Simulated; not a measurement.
# Run report: Si2H3F3, molecular dynamics (part 4 of 4)

Continued. System: Si2H3F3. Method: RKS PBE0/6-31G. It belongs to a series of runs on one base structure; here: dynamics from the start.

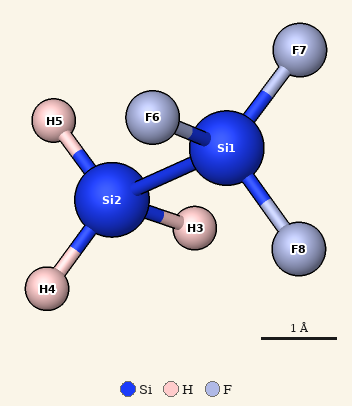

Fig. 1: The geometry at step 87 of the log (ball-and-stick view, seen at a tilt; atoms are numbered from 1 in the order of the input).

Trajectory as extended XYZ, continued
```
8
Properties=species:S:1:pos:R:3:forces:R:3 step=73 time_fs=18.2 energy=-23939.19245 temperature=299.0
Si   -0.0222    0.0458   -0.0929    0.5193  -0.2528   1.9941
Si    0.1063   -0.1029    2.3027   -0.6764  -0.0405  -1.0521
H    -1.3098   -0.4334    2.3179   -1.1267  -0.2533   0.5587
H     0.7716   -1.2522    2.9579    0.4839  -0.1169  -0.2119
H     0.2315    1.1836    2.9982    0.3304   0.4829   0.1086
F     1.5697    0.3277   -0.5563   -0.3043   0.0124  -0.9115
F    -1.0716    1.2733   -0.6127    0.5333  -0.6541  -0.1540
F    -0.5880   -1.4746   -0.5994    0.2404   0.8223  -0.3319
8
Properties=species:S:1:pos:R:3:forces:R:3 step=74 time_fs=18.5 energy=-23939.19606 temperature=306.0
Si   -0.0223    0.0458   -0.0924    0.5261  -0.2067   1.9673
Si    0.1067   -0.1041    2.3015   -0.6556  -0.0291  -1.0342
H    -1.3080   -0.4360    2.3212   -1.1386  -0.2637   0.5578
H     0.7793   -1.2474    2.9578    0.4839  -0.1392  -0.2140
H     0.2338    1.1793    3.0011    0.3254   0.5026   0.1049
F     1.5703    0.3296   -0.5560   -0.3316   0.0060  -0.9011
F    -1.0732    1.2736   -0.6124    0.5539  -0.6757  -0.1431
F    -0.5878   -1.4738   -0.5994    0.2365   0.8060  -0.3377
8
Properties=species:S:1:pos:R:3:forces:R:3 step=76 time_fs=19.0 energy=-23939.20760 temperature=315.4
Si   -0.0224    0.0458   -0.0915    0.5382  -0.1120   1.9091
Si    0.1074   -0.1065    2.2989   -0.6469  -0.0073  -0.9761
H    -1.3068   -0.4417    2.3287   -1.1138  -0.2728   0.5538
H     0.7955   -1.2380    2.9576    0.4751  -0.1728  -0.2248
H     0.2394    1.1716    3.0074    0.3111   0.5198   0.0850
F     1.5714    0.3335   -0.5557   -0.3883  -0.0072  -0.8778
F    -1.0765    1.2740   -0.6117    0.5958  -0.7188  -0.1204
F    -0.5874   -1.4721   -0.5994    0.2287   0.7711  -0.3488
8
Properties=species:S:1:pos:R:3:forces:R:3 step=77 time_fs=19.2 energy=-23939.21510 temperature=317.9
Si   -0.0225    0.0458   -0.0910    0.5444  -0.0650   1.8783
Si    0.1078   -0.1077    2.2976   -0.6596   0.0034  -0.9397
H    -1.3072   -0.4446    2.3330   -1.0791  -0.2721   0.5504
H     0.8040   -1.2333    2.9574    0.4682  -0.1869  -0.2318
H     0.2426    1.1681    3.0107    0.3026   0.5211   0.0711
F     1.5720    0.3353   -0.5556   -0.4177  -0.0140  -0.8650
F    -1.0780    1.2742   -0.6114    0.6164  -0.7396  -0.1091
F    -0.5871   -1.4712   -0.5995    0.2247   0.7532  -0.3542
8
Properties=species:S:1:pos:R:3:forces:R:3 step=78 time_fs=19.5 energy=-23939.22356 temperature=326.8
Si   -0.0225    0.0457   -0.0904    0.5511  -0.0176   1.8473
Si    0.1081   -0.1089    2.2963   -0.6823   0.0109  -0.8993
H    -1.3082   -0.4475    2.3375   -1.0305  -0.2681   0.5460
H     0.8126   -1.2288    2.9569    0.4587  -0.1977  -0.2400
H     0.2460    1.1647    3.0140    0.2936   0.5188   0.0555
F     1.5726    0.3372   -0.5555   -0.4476  -0.0210  -0.8516
F    -1.0796    1.2744   -0.6110    0.6366  -0.7594  -0.0980
F    -0.5869   -1.4702   -0.5995    0.2204   0.7341  -0.3598
8
Properties=species:S:1:pos:R:3:forces:R:3 step=79 time_fs=19.8 energy=-23939.23299 temperature=347.1
Si   -0.0226    0.0457   -0.0897    0.5598   0.0292   1.8140
Si    0.1085   -0.1101    2.2949   -0.7114   0.0146  -0.8497
H    -1.3099   -0.4505    2.3424   -0.9693  -0.2611   0.5403
H     0.8216   -1.2247    2.9564    0.4443  -0.2017  -0.2520
H     0.2495    1.1616    3.0174    0.2839   0.5107   0.0368
F     1.5733    0.3390   -0.5555   -0.4793  -0.0283  -0.8369
F    -1.0811    1.2745   -0.6106    0.6559  -0.7782  -0.0871
F    -0.5867   -1.4692   -0.5996    0.2161   0.7148  -0.3653
8
Properties=species:S:1:pos:R:3:forces:R:3 step=80 time_fs=20.0 energy=-23939.24327 temperature=359.2
Si   -0.0227    0.0457   -0.0890    0.5685   0.0745   1.7787
Si    0.1088   -0.1113    2.2935   -0.7483   0.0176  -0.7929
H    -1.3121   -0.4537    2.3476   -0.8957  -0.2507   0.5331
H     0.8309   -1.2206    2.9558    0.4275  -0.2029  -0.2658
H     0.2534    1.1588    3.0208    0.2728   0.4973   0.0150
F     1.5738    0.3409   -0.5555   -0.5114  -0.0357  -0.8215
F    -1.0827    1.2746   -0.6102    0.6745  -0.7959  -0.0762
F    -0.5864   -1.4682   -0.5998    0.2120   0.6958  -0.3702
8
Properties=species:S:1:pos:R:3:forces:R:3 step=81 time_fs=20.2 energy=-23939.25407 temperature=366.6
Si   -0.0228    0.0457   -0.0883    0.5755   0.1198   1.7423
Si    0.1092   -0.1125    2.2921   -0.7942   0.0192  -0.7329
H    -1.3149   -0.4574    2.3531   -0.8101  -0.2367   0.5247
H     0.8404   -1.2165    2.9550    0.4098  -0.2033  -0.2798
H     0.2575    1.1562    3.0242    0.2604   0.4808  -0.0083
F     1.5744    0.3428   -0.5555   -0.5425  -0.0432  -0.8059
F    -1.0841    1.2747   -0.6098    0.6932  -0.8137  -0.0651
F    -0.5862   -1.4671   -0.5999    0.2081   0.6771  -0.3750
8
Properties=species:S:1:pos:R:3:forces:R:3 step=82 time_fs=20.5 energy=-23939.26505 temperature=375.5
Si   -0.0229    0.0457   -0.0875    0.5794   0.1656   1.7053
Si    0.1095   -0.1137    2.2907   -0.8460   0.0220  -0.6684
H    -1.3182   -0.4612    2.3588   -0.7155  -0.2199   0.5148
H     0.8501   -1.2124    2.9539    0.3910  -0.2027  -0.2939
H     0.2620    1.1538    3.0275    0.2467   0.4593  -0.0341
F     1.5749    0.3447   -0.5555   -0.5723  -0.0505  -0.7904
F    -1.0856    1.2748   -0.6094    0.7124  -0.8322  -0.0537
F    -0.5860   -1.4660   -0.6002    0.2044   0.6584  -0.3796
8
Properties=species:S:1:pos:R:3:forces:R:3 step=83 time_fs=20.8 energy=-23939.27593 temperature=387.7
Si   -0.0229    0.0457   -0.0867    0.5834   0.2107   1.6684
Si    0.1097   -0.1150    2.2893   -0.9011   0.0271  -0.6018
H    -1.3217   -0.4652    2.3648   -0.6160  -0.2015   0.5035
H     0.8599   -1.2081    2.9525    0.3722  -0.2030  -0.3073
H     0.2666    1.1517    3.0307    0.2321   0.4350  -0.0614
F     1.5754    0.3466   -0.5555   -0.6021  -0.0580  -0.7744
F    -1.0870    1.2749   -0.6090    0.7309  -0.8497  -0.0426
F    -0.5858   -1.4650   -0.6004    0.2006   0.6394  -0.3843
8
Properties=species:S:1:pos:R:3:forces:R:3 step=84 time_fs=21.0 energy=-23939.28654 temperature=400.8
Si   -0.0229    0.0457   -0.0859    0.5887   0.2560   1.6314
Si    0.1099   -0.1162    2.2879   -0.9584   0.0290  -0.5346
H    -1.3256   -0.4693    2.3710   -0.5116  -0.1820   0.4909
H     0.8701   -1.2039    2.9509    0.3518  -0.2020  -0.3209
H     0.2713    1.1496    3.0337    0.2173   0.4116  -0.0878
F     1.5760    0.3486   -0.5557   -0.6332  -0.0658  -0.7576
F    -1.0884    1.2750   -0.6086    0.7488  -0.8661  -0.0320
F    -0.5855   -1.4638   -0.6007    0.1966   0.6194  -0.3894
8
Properties=species:S:1:pos:R:3:forces:R:3 step=86 time_fs=21.5 energy=-23939.30665 temperature=415.0
Si   -0.0229    0.0457   -0.0843    0.5990   0.3432   1.5569
Si    0.1104   -0.1187    2.2852   -1.0775   0.0322  -0.3912
H    -1.3343   -0.4775    2.3843   -0.2895  -0.1389   0.4613
H     0.8913   -1.1957    2.9467    0.3056  -0.1951  -0.3493
H     0.2814    1.1461    3.0394    0.1858   0.3566  -0.1441
F     1.5772    0.3524   -0.5560   -0.6948  -0.0812  -0.7231
F    -1.0911    1.2749   -0.6079    0.7827  -0.8960  -0.0114
F    -0.5848   -1.4615   -0.6014    0.1887   0.5793  -0.3992
8
Properties=species:S:1:pos:R:3:forces:R:3 step=87 time_fs=21.8 energy=-23939.31579 temperature=409.3
Si   -0.0229    0.0456   -0.0834    0.6035   0.3871   1.5200
Si    0.1107   -0.1199    2.2839   -1.1341   0.0364  -0.3139
H    -1.3389   -0.4816    2.3912   -0.1770  -0.1159   0.4450
H     0.9020   -1.1917    2.9443    0.2803  -0.1891  -0.3640
H     0.2869    1.1449    3.0420    0.1684   0.3227  -0.1752
F     1.5776    0.3542   -0.5562   -0.7236  -0.0886  -0.7059
F    -1.0924    1.2747   -0.6075    0.7987  -0.9099  -0.0015
F    -0.5844   -1.4604   -0.6018    0.1839   0.5574  -0.4045
8
Properties=species:S:1:pos:R:3:forces:R:3 step=88 time_fs=22.0 energy=-23939.32420 temperature=420.7
Si   -0.0229    0.0456   -0.0826    0.6050   0.4312   1.4835
Si    0.1108   -0.1212    2.2826   -1.1832   0.0387  -0.2323
H    -1.3434   -0.4857    2.3984   -0.0678  -0.0935   0.4275
H     0.9128   -1.1880    2.9420    0.2514  -0.1787  -0.3809
H     0.2924    1.1439    3.0445    0.1507   0.2869  -0.2069
F     1.5780    0.3561   -0.5564   -0.7495  -0.0954  -0.6895
F    -1.0937    1.2746   -0.6071    0.8146  -0.9234   0.0086
F    -0.5840   -1.4591   -0.6022    0.1788   0.5344  -0.4101
8
Properties=species:S:1:pos:R:3:forces:R:3 step=89 time_fs=22.2 energy=-23939.33187 temperature=431.6
Si   -0.0229    0.0455   -0.0816    0.6038   0.4735   1.4457
Si    0.1110   -0.1224    2.2813   -1.2248   0.0411  -0.1452
H    -1.3478   -0.4900    2.4056    0.0378  -0.0715   0.4092
H     0.9239   -1.1844    2.9394    0.2196  -0.1647  -0.3993
H     0.2979    1.1431    3.0469    0.1323   0.2476  -0.2402
F     1.5783    0.3579   -0.5566   -0.7729  -0.1018  -0.6735
F    -1.0950    1.2743   -0.6067    0.8301  -0.9361   0.0187
F    -0.5836   -1.4579   -0.6027    0.1741   0.5119  -0.4152
8
Properties=species:S:1:pos:R:3:forces:R:3 step=90 time_fs=22.5 energy=-23939.33871 temperature=444.2
Si   -0.0228    0.0455   -0.0807    0.6006   0.5159   1.4064
Si    0.1111   -0.1237    2.2799   -1.2601   0.0453  -0.0528
H    -1.3521   -0.4943    2.4131    0.1407  -0.0496   0.3896
H     0.9350   -1.1810    2.9367    0.1858  -0.1485  -0.4187
H     0.3036    1.1426    3.0494    0.1128   0.2045  -0.2758
F     1.5785    0.3597   -0.5568   -0.7951  -0.1080  -0.6575
F    -1.0963    1.2741   -0.6063    0.8459  -0.9489   0.0289
F    -0.5832   -1.4566   -0.6031    0.1695   0.4893  -0.4202
8
Properties=species:S:1:pos:R:3:forces:R:3 step=91 time_fs=22.8 energy=-23939.34461 temperature=454.3
Si   -0.0227    0.0455   -0.0797    0.5958   0.5594   1.3668
Si    0.1112   -0.1249    2.2784   -1.2894   0.0500   0.0427
H    -1.3563   -0.4987    2.4209    0.2397  -0.0281   0.3690
H     0.9463   -1.1777    2.9337    0.1508  -0.1314  -0.4383
H     0.3095    1.1421    3.0519    0.0927   0.1601  -0.3121
F     1.5787    0.3616   -0.5571   -0.8158  -0.1140  -0.6418
F    -1.0976    1.2738   -0.6059    0.8616  -0.9616   0.0393
F    -0.5827   -1.4552   -0.6036    0.1644   0.4656  -0.4256
8
Properties=species:S:1:pos:R:3:forces:R:3 step=92 time_fs=23.0 energy=-23939.34963 temperature=454.1
Si   -0.0226    0.0454   -0.0787    0.5909   0.6012   1.3272
Si    0.1114   -0.1262    2.2770   -1.3113   0.0539   0.1378
H    -1.3601   -0.5033    2.4289    0.3320  -0.0075   0.3477
H     0.9576   -1.1744    2.9304    0.1155  -0.1139  -0.4574
H     0.3153    1.1417    3.0543    0.0727   0.1171  -0.3473
F     1.5789    0.3634   -0.5573   -0.8357  -0.1200  -0.6262
F    -1.0988    1.2736   -0.6054    0.8763  -0.9732   0.0490
F    -0.5823   -1.4538   -0.6041    0.1597   0.4425  -0.4307
8
Properties=species:S:1:pos:R:3:forces:R:3 step=93 time_fs=23.2 energy=-23939.35397 temperature=456.6
Si   -0.0224    0.0454   -0.0776    0.5871   0.6408   1.2867
Si    0.1115   -0.1274    2.2755   -1.3280   0.0547   0.2312
H    -1.3636   -0.5079    2.4370    0.4194   0.0125   0.3257
H     0.9688   -1.1714    2.9267    0.0798  -0.0957  -0.4759
H     0.3212    1.1412    3.0563    0.0530   0.0768  -0.3801
F     1.5791    0.3653   -0.5576   -0.8566  -0.1262  -0.6102
F    -1.0999    1.2733   -0.6049    0.8899  -0.9833   0.0581
F    -0.5819   -1.4525   -0.6046    0.1554   0.4204  -0.4355
8
Properties=species:S:1:pos:R:3:forces:R:3 step=94 time_fs=23.5 energy=-23939.35775 temperature=469.4
Si   -0.0223    0.0455   -0.0766    0.5837   0.6790   1.2450
Si    0.1115   -0.1286    2.2740   -1.3411   0.0542   0.3241
H    -1.3669   -0.5128    2.4453    0.5041   0.0324   0.3027
H     0.9801   -1.1684    2.9226    0.0436  -0.0769  -0.4937
H     0.3269    1.1409    3.0579    0.0336   0.0376  -0.4112
F     1.5793    0.3672   -0.5579   -0.8779  -0.1325  -0.5937
F    -1.1011    1.2730   -0.6045    0.9028  -0.9924   0.0669
F    -0.5815   -1.4511   -0.6051    0.1513   0.3986  -0.4401
8
Properties=species:S:1:pos:R:3:forces:R:3 step=96 time_fs=24.0 energy=-23939.36412 temperature=478.8
Si   -0.0220    0.0456   -0.0743    0.5739   0.7501   1.1569
Si    0.1115   -0.1311    2.2710   -1.3491   0.0500   0.5034
H    -1.3725   -0.5228    2.4626    0.6540   0.0690   0.2552
H     1.0029   -1.1619    2.9136   -0.0271  -0.0431  -0.5257
H     0.3382    1.1401    3.0600   -0.0044  -0.0306  -0.4660
F     1.5797    0.3708   -0.5585   -0.9190  -0.1444  -0.5602
F    -1.1033    1.2723   -0.6034    0.9275  -1.0089   0.0842
F    -0.5807   -1.4483   -0.6063    0.1442   0.3579  -0.4479
8
Properties=species:S:1:pos:R:3:forces:R:3 step=97 time_fs=24.2 energy=-23939.36688 temperature=484.0
Si   -0.0219    0.0457   -0.0731    0.5668   0.7807   1.1119
Si    0.1114   -0.1323    2.2695   -1.3428   0.0475   0.5904
H    -1.3746   -0.5278    2.4717    0.7193   0.0853   0.2310
H     1.0145   -1.1584    2.9087   -0.0625  -0.0276  -0.5406
H     0.3440    1.1396    3.0607   -0.0234  -0.0608  -0.4908
F     1.5799    0.3726   -0.5589   -0.9376  -0.1498  -0.5435
F    -1.1043    1.2719   -0.6029    0.9387  -1.0155   0.0923
F    -0.5803   -1.4470   -0.6069    0.1416   0.3402  -0.4507
8
Properties=species:S:1:pos:R:3:forces:R:3 step=98 time_fs=24.5 energy=-23939.36957 temperature=493.4
Si   -0.0216    0.0459   -0.0719    0.5581   0.8095   1.0654
Si    0.1112   -0.1336    2.2680   -1.3292   0.0452   0.6756
H    -1.3762   -0.5329    2.4809    0.7770   0.1000   0.2067
H     1.0262   -1.1548    2.9036   -0.0976  -0.0132  -0.5544
H     0.3497    1.1390    3.0613   -0.0421  -0.0886  -0.5141
F     1.5800    0.3743   -0.5593   -0.9551  -0.1548  -0.5269
F    -1.1053    1.2716   -0.6024    0.9496  -1.0215   0.1004
F    -0.5799   -1.4455   -0.6076    0.1393   0.3234  -0.4528
8
Properties=species:S:1:pos:R:3:forces:R:3 step=99 time_fs=24.8 energy=-23939.37268 temperature=508.2
Si   -0.0213    0.0461   -0.0706    0.5476   0.8372   1.0174
Si    0.1110   -0.1348    2.2665   -1.3103   0.0441   0.7574
H    -1.3771   -0.5380    2.4903    0.8267   0.1130   0.1821
H     1.0377   -1.1511    2.8979   -0.1301  -0.0012  -0.5657
H     0.3551    1.1383    3.0617   -0.0600  -0.1137  -0.5351
F     1.5801    0.3760   -0.5597   -0.9712  -0.1594  -0.5101
F    -1.1063    1.2711   -0.6019    0.9602  -1.0268   0.1085
F    -0.5794   -1.4441   -0.6084    0.1372   0.3069  -0.4545
8
Properties=species:S:1:pos:R:3:forces:R:3 step=100 time_fs=25.0 energy=-23939.37641 temperature=509.0
Si   -0.0210    0.0463   -0.0693    0.5353   0.8618   0.9690
Si    0.1107   -0.1360    2.2650   -1.2860   0.0426   0.8345
H    -1.3774   -0.5432    2.5001    0.8686   0.1250   0.1576
H     1.0489   -1.1473    2.8918   -0.1606   0.0090  -0.5749
H     0.3606    1.1376    3.0615   -0.0770  -0.1354  -0.5530
F     1.5802    0.3777   -0.5602   -0.9856  -0.1637  -0.4936
F    -1.1072    1.2707   -0.6014    0.9697  -1.0307   0.1161
F    -0.5789   -1.4426   -0.6092    0.1356   0.2915  -0.4556
```

The run was set up as follows.

Input
```yaml
crystal:
  periodic: [false, false, false]
  atoms:
    - { symbol: Si, position_ang: [0.000285, -1.9e-05, 0.005466] }
    - { symbol: Si, position_ang: [5.9e-05, 2.8e-05, 2.3351] }
    - { symbol: H, position_ang: [-1.410284, -0.205426, 2.789092] }
    - { symbol: H, position_ang: [0.883125, -1.118635, 2.789084] }
    - { symbol: H, position_ang: [0.527248, 1.324111, 2.789255] }
    - { symbol: F, position_ang: [1.529492, 0.205366, -0.651135] }
    - { symbol: F, position_ang: [-0.942032, 1.22154, -0.651643] }
    - { symbol: F, position_ang: [-0.586293, -1.426964, -0.651517] }
basis:
  gaussian: { orbitals: "6-31G" }
hamiltonian:
  xc: pbe0
md:
  timestep: 0.25
  n_steps: 100
  ensemble: nvt_langevin
  temperature: 1000.0
  initial_velocities: maxwell_boltzmann
  seed: 127834
  friction: 0.001
```

Command:
```bash
dft run input.yaml --threads 1 --pin off --max-ram 2048MiB --backend cpu --events-out ev --progress --plain --runs-dir out
```

Key numbers

- outcome: finished
- mean temperature over the second half: 368 K
- trajectory: 100 steps, 25 fs
- ensemble: nvt_langevin
- temperature in the input: 1000.0 K
- time step: 0.25 fs
- potential energy (last step): −23939.3764 eV
- mean-field energy (last step): −23939.3764 eV
- largest force (length of the vector) (last step): 1.534 eV/Å
- hardware: 1 thread of Arm Neoverse N1, 98 GiB of memory available, shared host
- wall time: 7.2 min
- peak memory: 0.12 GiB

Notes

So short a trajectory is not equilibrated. The logged temperature at the start can lie below the typed one, since it is counted over all degrees of freedom. The mean temperature stays far from the 1000 K of the thermostat over the second half: the run isn't equilibrated.
